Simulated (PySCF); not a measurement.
## Excited-state calculation, with input and output: C$_{3}$H$_{5}$F$_{3}$O

C$_{3}$H$_{5}$F$_{3}$O, SMILES COCC(F)(F)F, computed with TDDFT B3LYP/def2-SVPD, vertical, IEF-PCM chloroform (non-equilibrium linear response), core orbitals frozen in the response (PySCF 2.14.0).

The geometry comes from this level: PBE0-D3(BJ)/def2-SVP. It belongs to a series of runs on one base structure; here: solvent chloroform.

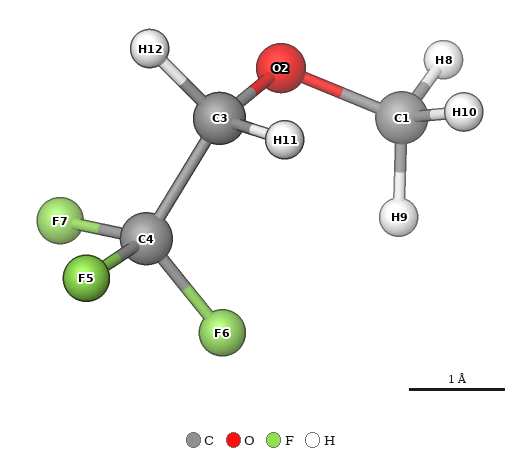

Fig. 1: The structure as given in the input (ball-and-stick view, seen at a tilt; atoms are numbered from 1 in the order of the input). Bond lengths as drawn: C–C 1.52 Å, C–F 1.33 to 1.34 Å, C–H 1.10 to 1.11 Å and C–O 1.38 to 1.40 Å.

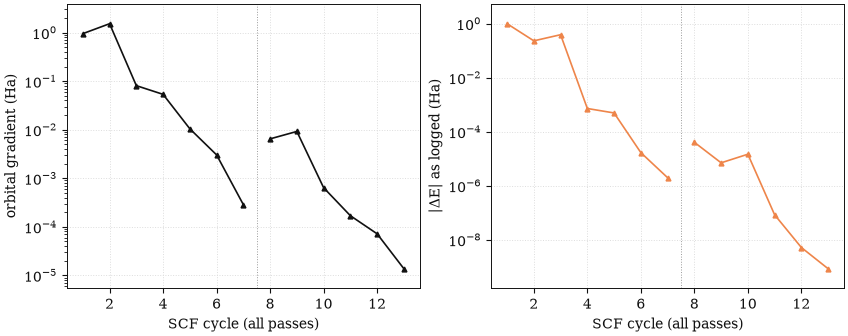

Fig. 2: Convergence of the self-consistent field: orbital gradient and size of the energy change against the SCF cycle. The dotted line marks the change from a coarse to the final integration grid. The first 7 cycles use a coarse grid, the final grid takes over at cycle 8, and the field converges after 13 cycles in all.

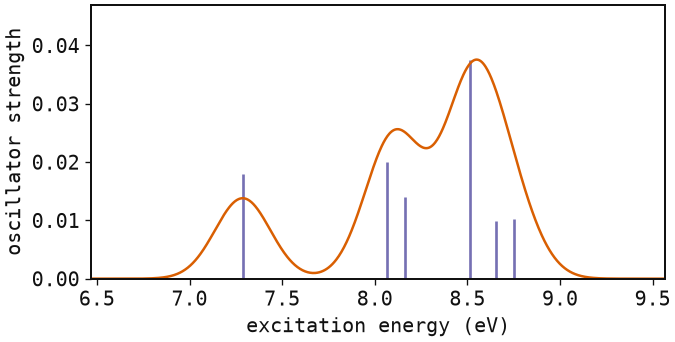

Fig. 3: Computed excitations as sticks (degenerate states added up, dark ones marked on the axis), with a Gaussian envelope of 0.35 eV full width at half maximum, scaled to the tallest. Of the 6 states the lowest lies at 7.29 eV (f = 0.018); the strongest line is at 8.51 eV, or 146 nm (f = 0.038).

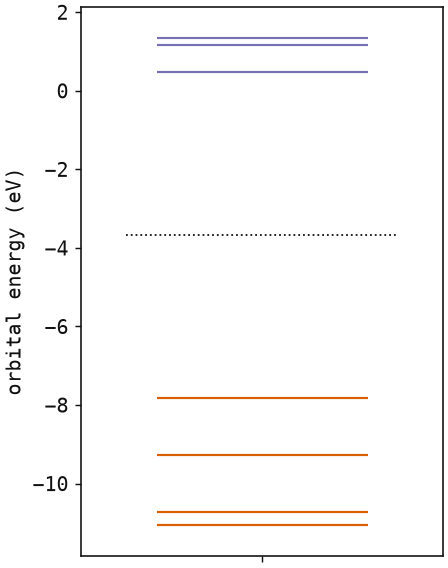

Fig. 4: Orbital energies near the frontier; the dotted line parts filled from empty levels, and levels within 0.02 eV of each other stand side by side. Highest filled −7.83 eV, lowest empty 0.47 eV, 8.30 eV apart.

These pictures come from the run below.

### Input file
```
{"job": {"kind": "uv", "xc": "B3LYP", "basis": "def2-SVPD", "solvent": "chloroform", "nstates": 6, "ntriplets": 0}, "charge": 0, "multiplicity": 1}
C      1.716537    -0.069324    -0.172817
O      0.572283    -0.014794    -0.983726
C     -0.547307     0.556821    -0.405498
C     -1.376302    -0.422306     0.405913
F     -2.458876     0.197554     0.887171
F     -0.697103    -0.915196     1.449424
F     -1.783790    -1.454468    -0.328316
H      2.546698    -0.406578    -0.807937
H      1.607627    -0.771767     0.670420
H      1.969137     0.928693     0.234073
H     -0.301556     1.409790     0.256173
H     -1.199948     0.927437    -1.211208
```

The first line tells a small driver script what to run in PySCF; the rest is the geometry in Å.

Launch command:
```bash
OMP_NUM_THREADS=1 python <driver script> task.json out
```

### Output
```
coarse grid: 10704 points
cycle   1  E = -491.5073681433  dE =  9.867e-01  |g| = 9.502e-01  |ddm| = 4.351e+00
cycle   2  E = -491.2779193812  dE =  2.294e-01  |g| = 1.522e+00  |ddm| = 2.028e+00
cycle   3  E = -491.6640138486  dE = -3.861e-01  |g| = 8.067e-02  |ddm| = 1.233e+00
cycle   4  E = -491.6647316473  dE = -7.178e-04  |g| = 5.338e-02  |ddm| = 1.160e-01
cycle   5  E = -491.6652225619  dE = -4.909e-04  |g| = 1.042e-02  |ddm| = 4.984e-02
cycle   6  E = -491.6652392511  dE = -1.669e-05  |g| = 3.023e-03  |ddm| = 1.124e-02
cycle   7  E = -491.6652412230  dE = -1.972e-06  |g| = 2.857e-04  |ddm| = 3.579e-03
final grid: 106504 points
cycle   8  E = -491.7400255539  dE = -4.032e-05  |g| = 6.467e-03  |ddm| = 7.425e-02
cycle   9  E = -491.7400185429  dE =  7.011e-06  |g| = 9.196e-03  |ddm| = 1.299e-02
cycle  10  E = -491.7400331196  dE = -1.458e-05  |g| = 6.381e-04  |ddm| = 7.168e-03
cycle  11  E = -491.7400332031  dE = -8.353e-08  |g| = 1.691e-04  |ddm| = 8.195e-04
cycle  12  E = -491.7400332083  dE = -5.138e-09  |g| = 7.163e-05  |ddm| = 1.978e-04
cycle  13  E = -491.7400332091  dE = -8.425e-10  |g| = 1.368e-05  |ddm| = 6.701e-05
converged SCF energy = -491.7400332091

Static polarisability (au): isotropic 54.238, principal 51.106 51.748 59.859

Singlet excitations
state   eV       nm        f      main configurations
  1   7.2870    170.1   0.01795   H->L 0.95
  2   8.0678    153.7   0.01995   H->L+2 0.54, H->L+1 0.38
  3   8.1629    151.9   0.01398   H->L+1 0.56, H->L+2 0.42
  4   8.5115    145.7   0.03757   H->L+3 0.89, H->L+4 0.09
  5   8.6522    143.3   0.00992   H->L+4 0.88
  6   8.7495    141.7   0.01022   H-1->L 0.91
```

### Results in brief

```csv
quantity,value
outcome,converged
total energy,−491.740033 hartree
HOMO,−7.83 eV
LUMO,0.47 eV
dipole moment,2.60 D
mean polarisability,54.24 a.u.
lowest excitation,7.29 eV
hardware,"1 CPU thread, shared host"
wall time,24 s
peak memory,0.77 GiB
```

Hardware: one thread of Intel Xeon Platinum 8488C. The machine was shared with other jobs.
